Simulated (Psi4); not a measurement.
# U-revPBE/def2-SVP (core potential) run of CIF2 (SMILES F[C](F)I)

What is the energy change on altering one bond length of CIF2 at U-revPBE/def2-SVP (core potential)? Input form: a Python script.

The calculation is run with Psi4 1.11.

6 further runs of the same task are left out: 5 that didn't finish, 1 set aside as unsound or not needed.

## Step 1: The system as given

CIF2 has 4 atoms, charge 0, and is taken as a doublet. As SMILES, `F[C](F)I`. Geometry: relaxed at PBE0-D4/def2-TZVP.

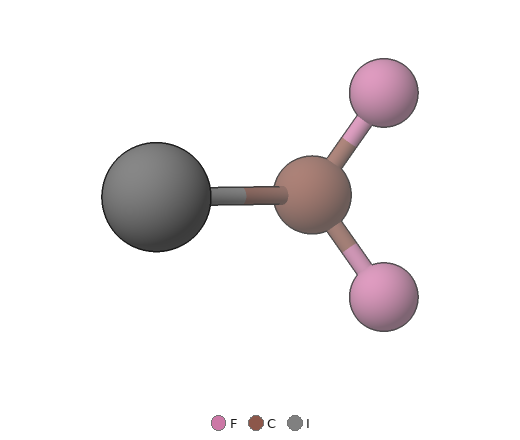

Viewed from a chosen angle; fluorine pink, carbon brown, iodine grey.

## Step 2: Energy and forces at U-revPBE/def2-SVP (core potential)

File calc.py:

```python
import psi4

psi4.set_memory(1600000000)
psi4.set_num_threads(1)
psi4.set_output_file('psi4.out', False)

m = psi4.geometry("""
0 2
F
C 1 1.313528
F 2 1.31351 1 109.7821
I 2 2.11361 3 114.82595 1 131.15374
symmetry c1
""")

options = {'basis': 'def2-SVP', 'reference': 'uks', 'puream': True, 'e_convergence': 1e-09, 'd_convergence': 1e-08, 'scf_type': 'pk', 'dft_radial_points': 99, 'dft_spherical_points': 590, 'maxiter': 200}
psi4.set_options(options)

e_tot, wfn = psi4.gradient("revpbe", molecule=m, return_wfn=True)
psi4.oeprop(wfn, "DIPOLE", "MULLIKEN_CHARGES", "MAYER_INDICES")
print('gradient / Eh bohr^-1')
print(e_tot.np.round(6))
print(f'energy = {wfn.energy():.10f} Eh')
for k, v in sorted(psi4.core.scalar_variables().items()):
    print(f'{k:45s} {v:18.10f}')
```

Command:

```bash
$ python calc.py
```

psi4.out:

```text
Psi4 1.11 release

gradient() will perform analytic gradient computation.

   => Loading Basis Set <=

    Name: DEF2-SVP
    Role: ORBITAL
    Keyword: BASIS

    !!!  WARNING: ECP capability is in beta. Please check occupations closely.  !!!

         ---------------------------------------------------------
                                   SCF
                              UKS Reference
                        1 Threads,   1525 MiB Core
         ---------------------------------------------------------

  ==> Geometry <==

    Molecular point group: c1
    Full point group: C1

    Geometry (in Angstrom), charge = 0, multiplicity = 2:

       Center              X                  Y                   Z               Mass
    ------------   -----------------  -----------------  -----------------  -----------------
         F            1.036151790395    -0.772804969358    -1.856906983710    18.998403162730
         C            1.036151790395    -0.772804969358    -0.543378983710    12.000000000000
         F            1.036151790395    -2.008800211970    -0.098829458526    18.998403162730
         I           -0.408214774567     0.489499821217     0.344167676365   126.904471900000

  Running in c1 symmetry.

  Rotational constants: A =      0.37049  B =      0.07001  C =      0.05956 [cm^-1]
  Rotational constants: A =  11107.10917  B =   2098.69943  C =   1785.47718 [MHz]
  Nuclear repulsion =  182.572042384114724

  Charge       = 0
  Multiplicity = 2
  Electrons    = 49
  Nalpha       = 25
  Nbeta        = 24

  ==> Algorithm <==

  SCF Algorithm Type is PK.
  DIIS enabled.
  MOM disabled.
  Fractional occupation disabled.
  Guess Type is SAD.
  Energy threshold   = 1.00e-09
  Density threshold  = 1.00e-08
  Integral threshold = 1.00e-12

  ==> Primary Basis <==

  Basis Set: DEF2-SVP
    Blend: DEF2-SVP
    Number of shells: 28
    Number of basis functions: 68
    Number of Cartesian functions: 73
    Spherical Harmonics?: true
    Max angular momentum: 2

  Core potential: DEF2-SVP
    Number of shells: 4
    Number of ECP primitives: 29
    Number of ECP core electrons: 28
    Max angular momentum: 3

  ==> DFT Potential <==

   => LibXC <=

    Version 7.1.2

   => Composite Functional: REVPBE <=

    revPBE GGA Exchange-Correlation Functional

    Deriv               =              1
    GGA                 =           TRUE
    Meta                =          FALSE

    Exchange Hybrid     =          FALSE
    MP2 Hybrid          =          FALSE

   => Exchange Functionals <=

    1.0000   XC_GGA_X_PBE_R

   => Correlation Functionals <=

    1.0000     XC_GGA_C_PBE

   => LibXC Density Thresholds  <==

    XC_GGA_C_PBE:  1.00E-12
    XC_GGA_X_PBE_R:  1.00E-15

   => Molecular Quadrature <=

    Radial Scheme          =       TREUTLER
    Pruning Scheme         =           NONE
    Nuclear Scheme         =       TREUTLER

    Blocking Scheme        =         OCTREE
    BS radius alpha        =              1
    Pruning alpha          =              1
    Radial Points          =             99
    Spherical Points       =            590
    Total Points           =         218890
    Total Blocks           =           1666
    Max Points             =            256
    Max Functions          =             67
    Weights Tolerance      =       1.00E-15

  ==> Integral Setup <==

  Using in-core PK algorithm.
   Calculation information:
      Number of atoms:                   4
      Number of AO shells:              28
      Number of primitives:             59
      Number of atomic orbitals:        73
      Number of basis functions:        68

      Integral cutoff                 1.00e-12
      Number of threads:                 1

  Performing in-core PK
  Using 5506062 doubles for integral storage.
  We computed 76964 shell quartets total.
  Whereas there are 82621 unique shell quartets.

  ==> DiskJK: Disk-Based J/K Matrices <==

    J tasked:                  Yes
    K tasked:                   No
    wK tasked:                  No
    Memory [MiB]:              789
    Schwarz Cutoff:          1E-12

  Cached 100.0% of DFT collocation blocks in 0.347 [GiB].

  Minimum eigenvalue in the overlap matrix is 1.5839191061E-02.
  Reciprocal condition number of the overlap matrix is 4.3086529302E-03.
    Using symmetric orthogonalization.

  ==> Pre-Iterations <==

  SCF Guess: Superposition of Atomic Densities via on-the-fly atomic UHF (no occupation information).

   -------------------------
    Irrep   Nso     Nmo
   -------------------------
     A         68      68
   -------------------------
    Total      68      68
   -------------------------

  ==> Iterations <==

                        Total Energy        Delta E     RMS |[F,P]|

   @UKS iter SAD:  -532.51864555852273   -5.32519e+02   0.00000e+00
   @UKS iter   1:  -534.99359182543594   -2.47495e+00   8.09122e-03 DIIS/ADIIS
   @UKS iter   2:  -534.41990530953433    5.73687e-01   1.49700e-02 DIIS/ADIIS
   @UKS iter   3:  -535.13516768613340   -7.15262e-01   4.78816e-03 DIIS/ADIIS
   @UKS iter   4:  -535.19473749871827   -5.95698e-02   1.34999e-03 DIIS/ADIIS
   @UKS iter   5:  -535.19874546626181   -4.00797e-03   8.43268e-04 DIIS/ADIIS
   @UKS iter   6:  -535.19985467411220   -1.10921e-03   1.75818e-04 DIIS/ADIIS
   @UKS iter   7:  -535.19991649285726   -6.18187e-05   6.47943e-05 DIIS
   @UKS iter   8:  -535.19992907951871   -1.25867e-05   1.97133e-05 DIIS
   @UKS iter   9:  -535.19992962430251   -5.44784e-07   1.37519e-05 DIIS
   @UKS iter  10:  -535.19992995362304   -3.29321e-07   1.60835e-06 DIIS
   @UKS iter  11:  -535.19992996065139   -7.02835e-09   4.13404e-07 DIIS
   @UKS iter  12:  -535.19992996128019   -6.28802e-10   1.79029e-07 DIIS
   @UKS iter  13:  -535.19992996139968   -1.19485e-10   3.14378e-08 DIIS
   @UKS iter  14:  -535.19992996140161   -1.93268e-12   8.25122e-09 DIIS
  Energy and wave function converged.

  ==> Post-Iterations <==

   Electrons on quadrature grid:
      Nalpha   =   24.9999999240 ; deviation = -7.600e-08
      Nbeta    =   23.9999999021 ; deviation = -9.793e-08
      Ntotal   =   48.9999998261 ; deviation = -1.739e-07

   @Spin Contamination Metric:   2.289138654E-03
   @S^2 Expected:                7.500000000E-01
   @S^2 Observed:                7.522891387E-01
   @S   Expected:                5.000000000E-01
   @S   Observed:                5.000000000E-01

    Orbital Energies [Eh]
    ---------------------

    Alpha Occupied:

       1A    -24.333915     2A    -24.333902     3A    -10.102058
       4A     -6.627371     5A     -4.698490     6A     -4.682556
       7A     -4.681481     8A     -1.834236     9A     -1.829616
      10A     -1.828826    11A     -1.815664    12A     -1.815648
      13A     -1.197946    14A     -1.133969    15A     -0.689004
      16A     -0.606992    17A     -0.534662    18A     -0.487843
      19A     -0.482521    20A     -0.405382    21A     -0.382050
      22A     -0.359329    23A     -0.261336    24A     -0.250484
      25A     -0.191081

    Alpha Virtual:

      26A     -0.069551    27A      0.090955    28A      0.117184
      29A      0.224752    30A      0.324609    31A      0.333462
      32A      0.351137    33A      0.354146    34A      0.363073
      35A      0.370216    36A      0.370626    37A      0.381623
      38A      0.520812    39A      0.539233    40A      0.569427
      41A      0.673160    42A      1.014623    43A      1.036306
      44A      1.092745    45A      1.125834    46A      1.265745
      47A      1.271818    48A      1.525701    49A      1.526080
      50A      1.603961    51A      1.654525    52A      1.772520
      53A      1.820315    54A      1.971163    55A      2.902132
      56A      2.908049    57A      2.914989    58A      2.927858
      59A      2.966180    60A      3.153516    61A      3.212406
      62A      3.375777    63A      3.640940    64A      3.716103
      65A     18.429030    66A     18.438855    67A     18.727709
      68A     55.723180

    Beta Occupied:

       1A    -24.331184     2A    -24.331171     3A    -10.090404
       4A     -6.626742     5A     -4.697526     6A     -4.681965
       7A     -4.681173     8A     -1.832953     9A     -1.828311
      10A     -1.827849    11A     -1.815085    12A     -1.815075
      13A     -1.191436    14A     -1.128358    15A     -0.681154
      16A     -0.597775    17A     -0.527838    18A     -0.478346
      19A     -0.460984    20A     -0.396222    21A     -0.378738
      22A     -0.348207    23A     -0.253869    24A     -0.247957

    Beta Virtual:

      25A     -0.124981    26A     -0.053799    27A      0.106916
      28A      0.132583    29A      0.230361    30A      0.336499
      31A      0.344152    32A      0.359245    33A      0.365914
      34A      0.373659    35A      0.373831    36A      0.385563
      37A      0.392223    38A      0.544121    39A      0.547514
      40A      0.577935    41A      0.684585    42A      1.018387
      43A      1.042670    44A      1.098089    45A      1.135057
      46A      1.275002    47A      1.276244    48A      1.547671
      49A      1.556229    50A      1.640555    51A      1.661145
      52A      1.796832    53A      1.861958    54A      1.991939
      55A      2.907660    56A      2.914365    57A      2.920610
      58A      2.934637    59A      2.970549    60A      3.164377
      61A      3.226817    62A      3.381883    63A      3.648638
      64A      3.723635    65A     18.430541    66A     18.439473
      67A     18.729719    68A     55.723896

    Final Occupation by Irrep:
              A
    DOCC [    24 ]
    SOCC [     1 ]
    NA   [    25 ]
    NB   [    24 ]

  @UKS Final Energy:  -535.19992996140161

   => Energetics <=

    Nuclear Repulsion Energy =            182.5720423841147237
    One-Electron Energy =               -1210.3106226051293106
    Two-Electron Energy =                 541.0282748210447608
    DFT Exchange-Correlation Energy =     -48.4896245614316825
    Empirical Dispersion Energy =           0.0000000000000000
    VV10 Nonlocal Energy =                  0.0000000000000000
    Total Energy =                       -535.1999299614016081

  UHF NO Occupations:
  HONO-2 :   23  A 1.9998703
  HONO-1 :   24  A 1.9991941
  HONO-0 :   25  A 1.0000000
  LUNO+0 :   26  A 0.0008059
  LUNO+1 :   27  A 0.0001297
  LUNO+2 :   28  A 0.0000730
  LUNO+3 :   29  A 0.0000709

Computation Completed

Properties will be evaluated at   0.000000,   0.000000,   0.000000 [a0]

Properties computed using the SCF density matrix

 Multipole Moments:

 ------------------------------------------------------------------------------------
     Multipole            Electronic (a.u.)      Nuclear  (a.u.)        Total (a.u.)
 ------------------------------------------------------------------------------------

 L = 1.  Multiply by 2.5417464519 to convert [e a0] to [Debye]
 Dipole X            :        -27.7951958           27.7076815           -0.0875144
 Dipole Y            :         32.9974728          -32.9450713            0.0524016
 Dipole Z            :         23.2005901          -23.1637148            0.0368753
 Magnitude           :                                                    0.1084642

 ------------------------------------------------------------------------------------

	total time  =          7 seconds =       0.12 minutes

         ------------------------------------------------------------
                                   SCF GRAD
         ------------------------------------------------------------

  ==> Geometry <==

    Molecular point group: c1
    Full point group: C1

    Geometry (in Angstrom), charge = 0, multiplicity = 2:

       Center              X                  Y                   Z               Mass
    ------------   -----------------  -----------------  -----------------  -----------------
         F            1.036151790395    -0.772804969358    -1.856906983710    18.998403162730
         C            1.036151790395    -0.772804969358    -0.543378983710    12.000000000000
         F            1.036151790395    -2.008800211970    -0.098829458526    18.998403162730
         I           -0.408214774567     0.489499821217     0.344167676365   126.904471900000

  Nuclear repulsion =  182.572042384114724

  ==> Basis Set <==

  Basis Set: DEF2-SVP
    Blend: DEF2-SVP
    Number of shells: 28
    Number of basis functions: 68
    Number of Cartesian functions: 73
    Spherical Harmonics?: true
    Max angular momentum: 2

  Core potential: DEF2-SVP
    Number of shells: 4
    Number of ECP primitives: 29
    Number of ECP core electrons: 28
    Max angular momentum: 3

  ==> DirectJKGrad: Integral-Direct SCF Gradients <==

    Gradient:                    1
    J tasked:                  Yes
    K tasked:                   No
    wK tasked:                  No
    Integrals threads:           1
    Schwarz Cutoff:          1E-12

  ==> DFT Potential <==

   => LibXC <=

    Version 7.1.2

   => Composite Functional: REVPBE <=

    revPBE GGA Exchange-Correlation Functional

    Deriv               =              1
    GGA                 =           TRUE
    Meta                =          FALSE

    Exchange Hybrid     =          FALSE
    MP2 Hybrid          =          FALSE

   => Exchange Functionals <=

    1.0000   XC_GGA_X_PBE_R

   => Correlation Functionals <=

    1.0000     XC_GGA_C_PBE

   => LibXC Density Thresholds  <==

    XC_GGA_C_PBE:  1.00E-12
    XC_GGA_X_PBE_R:  1.00E-15

   => Molecular Quadrature <=

    Radial Scheme          =       TREUTLER
    Pruning Scheme         =           NONE
    Nuclear Scheme         =       TREUTLER

    Blocking Scheme        =         OCTREE
    BS radius alpha        =              1
    Pruning alpha          =              1
    Radial Points          =             99
    Spherical Points       =            590
    Total Points           =         218890
    Total Blocks           =           1666
    Max Points             =            256
    Max Functions          =             67
    Weights Tolerance      =       1.00E-15

  -Total Gradient:
     Atom            X                  Y                   Z
    ------   -----------------  -----------------  -----------------
       1       -0.000587791029    -0.001658134914     0.018382319644
       2       -0.010694564402    -0.004251927617    -0.002978595347
       3       -0.000591313707     0.016751783424    -0.007783960347
       4        0.011846163497    -0.010847882922    -0.007624099280

	total time  =          2 seconds =       0.03 minutes

Properties will be evaluated at   0.000000,   0.000000,   0.000000 [a0]
OEProp: No title given, name of density matrix used for the following properties is 'SCF alpha density'

 Multipole Moments:

 ------------------------------------------------------------------------------------
     Multipole            Electronic (a.u.)      Nuclear  (a.u.)        Total (a.u.)
 ------------------------------------------------------------------------------------

 L = 1.  Multiply by 2.5417464519 to convert [e a0] to [Debye]
 Dipole X            :        -27.7951958           27.7076815           -0.0875144
 Dipole Y            :         32.9974728          -32.9450713            0.0524016
 Dipole Z            :         23.2005901          -23.1637148            0.0368753
 Magnitude           :                                                    0.1084642

 ------------------------------------------------------------------------------------
  Mulliken Charges: (a.u.)
   Center  Symbol    Alpha    Beta     Spin     Total
       1     F     4.58054  4.51909  0.06145 -0.09963
       2     C     3.26526  2.56335  0.70191  0.17139
       3     F     4.58053  4.51908  0.06145 -0.09962
       4     I    12.57366 12.39848  0.17518  0.02785

   Total alpha = 25.00000, Total beta = 24.00000, Total charge =  0.00000

  Mayer Bond Indices:

  Total Bond Index:
  Irrep: 1 Size: 4 x 4

                 1                   2                   3                   4

    1     0.00000000000000     1.15953161435227     0.02854016841184     0.06769454297367
    2     1.15953161435227     0.00000000000000     1.15954773661260     1.04514004634261
    3     0.02854016841184     1.15954773661260     0.00000000000000     0.06769279423384
    4     0.06769454297367     1.04514004634261     0.06769279423384     0.00000000000000

  Alpha Contribution:
  Irrep: 1 Size: 4 x 4

                 1                   2                   3                   4

    1     0.00000000000000     0.51760322943995     0.00856874763395     0.03495303792507
    2     0.51760322943995     0.00000000000000     0.51761016515939     0.45657329439643
    3     0.00856874763395     0.51761016515939     0.00000000000000     0.03495249943007
    4     0.03495303792507     0.45657329439643     0.03495249943007     0.00000000000000

  Beta Contribution:
  Irrep: 1 Size: 4 x 4

                 1                   2                   3                   4

    1     0.00000000000000     0.64192838491232     0.01997142077789     0.03274150504861
    2     0.64192838491232     0.00000000000000     0.64193757145321     0.58856675194618
    3     0.01997142077789     0.64193757145321     0.00000000000000     0.03274029480377
    4     0.03274150504861     0.58856675194618     0.03274029480377     0.00000000000000

  Atomic Valences:

 #  #
 Irrep: 1
      1:    1.255766325737786
      2:    3.364219397307478
      3:    1.255780699258284
      4:    1.180527383550127
```

The script printed:

```text
gradient / Eh bohr^-1
[[-0.000588 -0.001658  0.018382]
 [-0.010695 -0.004252 -0.002979]
 [-0.000591  0.016752 -0.007784]
 [ 0.011846 -0.010848 -0.007624]]
energy = -535.1999299614 Eh
CURRENT ENERGY                                   -535.1999299614
CURRENT REFERENCE ENERGY                         -535.1999299614
DD SOLVATION ENERGY                                 0.0000000000
DFT FUNCTIONAL TOTAL ENERGY                      -535.1999299614
DFT TOTAL ENERGY                                 -535.1999299614
DFT VV10 ENERGY                                     0.0000000000
DFT XC ENERGY                                     -48.4896245614
GRID ELECTRONS ALPHA                               24.9999999240
GRID ELECTRONS BETA                                23.9999999021
GRID ELECTRONS TOTAL                               48.9999998261
NUCLEAR REPULSION ENERGY                          182.5720423841
ONE-ELECTRON ENERGY                             -1210.3106226051
PCM POLARIZATION ENERGY                             0.0000000000
PE ENERGY                                           0.0000000000
SCF ITERATION ENERGY                             -535.1999299614
SCF ITERATIONS                                     14.0000000000
SCF TOTAL ENERGY                                 -535.1999299614
TWO-ELECTRON ENERGY                               541.0282748210
XC GRID RADIAL POINTS                              99.0000000000
XC GRID SPHERICAL POINTS                          590.0000000000
XC GRID TOTAL POINTS                           218890.0000000000
```

Run time: 11 s. Hardware: 1 thread of Intel Xeon 6975P-C (Granite Rapids), shared host; peak memory 0.62 GiB.

(Part 1 of 2 ends here.)
